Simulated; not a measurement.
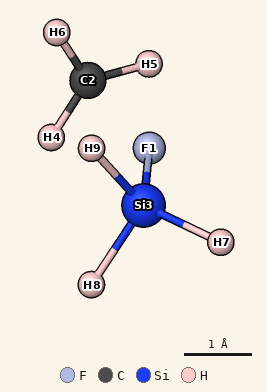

Starting structure of CH6FSi (multiplicity 2) (started from a transition state, displaced along its imaginary mode). The picture is a ball-and-stick view, seen from a free direction.

Level of theory: UKS PBE0-D4/def2-TZVP.

Input
```yaml
crystal:
  periodic: [false, false, false]
  atoms:
    - {symbol: F, position_ang: [0.306038, -0.359343, -0.184897]}
    - {symbol: C, position_ang: [-0.674660, 0.726378, -1.707637]}
    - {symbol: Si, position_ang: [0.599269, -0.649612, 1.372451]}
    - {symbol: H, position_ang: [-1.654227, 0.495588, -1.340810]}
    - {symbol: H, position_ang: [-0.262721, 0.146336, -2.509158]}
    - {symbol: H, position_ang: [-0.215272, 1.656811, -1.441228]}
    - {symbol: H, position_ang: [1.539315, -1.717797, 1.994942]}
    - {symbol: H, position_ang: [-0.739997, -0.945473, 1.932755]}
    - {symbol: H, position_ang: [1.102155, 0.647115, 1.883580]}
basis:
  gaussian: {orbitals: def2-TZVP}
magnetization: {spin_polarized: true, initial_magnetization: 1}
hamiltonian: {xc: pbe0, dispersion: d4}
relax: {f_tol: 0.005, max_steps: 200}
```

> Predict the outcome.

After 26 accepted moves (32 points after the start) the energy has fallen by 0.936 eV. Largest force component: 1.6 eV/Å at the start, 0.00032 eV/Å at the end. The line search rejected the trial steps at points 7, 10, 22, 23, 26, 27 of the run, counted from 0. The forces were under the threshold at step 25 (counted from 0), but the run went on from there. The atom that moves furthest after the best rigid fit is F1 (1.37 Å). Largest moves by element: F 1.37 Å, H 0.67 Å, C 0.33 Å, Si 0.16 Å. Near-neighbour distances that change, for instance: Si3–H7 1.553 → 1.483 Å, C2–H4 1.071 → 1.080 Å, F1–Si3 1.611 → 1.602 Å. Among the angles between lasting bonds that change: F1–Si3–H7 128.4° → 107.5°, H7–Si3–H8 105.0° → 110.3°, F1–Si3–H8 103.7° → 108.8°. The run took about 4 core-minutes on a shared host.

Step by step:

```json
{"step": "0", "E − E(0), eV": "0.0000", "largest force component, eV/Å": "1.5910", "note": ""}
{"step": "1", "E − E(0), eV": "-0.6402", "largest force component, eV/Å": "1.0330", "note": ""}
{"step": "2", "E − E(0), eV": "-0.7633", "largest force component, eV/Å": "0.7307", "note": ""}
{"step": "3", "E − E(0), eV": "-0.8475", "largest force component, eV/Å": "0.6033", "note": ""}
{"step": "4", "E − E(0), eV": "-0.8544", "largest force component, eV/Å": "1.4040", "note": ""}
{"step": "5", "E − E(0), eV": "-0.8917", "largest force component, eV/Å": "0.0444", "note": ""}
{"step": "6", "E − E(0), eV": "-0.8997", "largest force component, eV/Å": "0.0591", "note": ""}
{"step": "7", "E − E(0), eV": "-0.8775", "largest force component, eV/Å": "0.7354", "note": "rejected"}
{"step": "8", "E − E(0), eV": "-0.9059", "largest force component, eV/Å": "0.0415", "note": ""}
{"step": "9", "E − E(0), eV": "-0.9115", "largest force component, eV/Å": "0.0787", "note": ""}
{"step": "10", "E − E(0), eV": "-0.9015", "largest force component, eV/Å": "0.3878", "note": "rejected"}
{"step": "11", "E − E(0), eV": "-0.9163", "largest force component, eV/Å": "0.0709", "note": ""}
{"step": "12", "E − E(0), eV": "-0.9206", "largest force component, eV/Å": "0.0803", "note": ""}
{"step": "13", "E − E(0), eV": "-0.9246", "largest force component, eV/Å": "0.1434", "note": ""}
{"step": "15", "E − E(0), eV": "-0.9294", "largest force component, eV/Å": "0.1854", "note": ""}
{"step": "16", "E − E(0), eV": "-0.9331", "largest force component, eV/Å": "0.0138", "note": ""}
{"step": "17", "E − E(0), eV": "-0.9344", "largest force component, eV/Å": "0.0593", "note": ""}
{"step": "18", "E − E(0), eV": "-0.9349", "largest force component, eV/Å": "0.0310", "note": ""}
{"step": "19", "E − E(0), eV": "-0.9355", "largest force component, eV/Å": "0.0822", "note": ""}
{"step": "20", "E − E(0), eV": "-0.9358", "largest force component, eV/Å": "0.0374", "note": ""}
{"step": "22", "E − E(0), eV": "-0.9091", "largest force component, eV/Å": "0.7722", "note": "rejected"}
{"step": "23", "E − E(0), eV": "-0.9361", "largest force component, eV/Å": "0.0261", "note": "rejected"}
{"step": "24", "E − E(0), eV": "-0.9361", "largest force component, eV/Å": "0.0169", "note": ""}
{"step": "25", "E − E(0), eV": "-0.9362", "largest force component, eV/Å": "0.0019", "note": ""}
{"step": "26", "E − E(0), eV": "-0.9362", "largest force component, eV/Å": "0.0329", "note": "rejected"}
{"step": "27", "E − E(0), eV": "-0.9362", "largest force component, eV/Å": "0.0138", "note": "rejected"}
{"step": "29", "E − E(0), eV": "-0.9363", "largest force component, eV/Å": "0.0096", "note": ""}
{"step": "30", "E − E(0), eV": "-0.9363", "largest force component, eV/Å": "0.0084", "note": ""}
{"step": "31", "E − E(0), eV": "-0.9363", "largest force component, eV/Å": "0.0083", "note": ""}
{"step": "32", "E − E(0), eV": "-0.9363", "largest force component, eV/Å": "0.0003", "note": ""}
```

Final geometry:

```xyz
9

F     1.1872   -1.4090   -0.1086
C    -0.8343    0.9222   -1.4941
Si    0.6524   -0.7182    1.2342
H    -1.8792    0.7305   -1.2972
H    -0.2001    0.1310   -1.8669
H    -0.4362    1.9178   -1.3625
H     1.2859   -1.4175    2.3786
H    -0.8199   -0.8666    1.2926
H     1.0442    0.7099    1.2240
```

After the run, drawn alike:

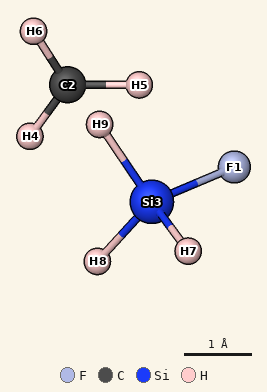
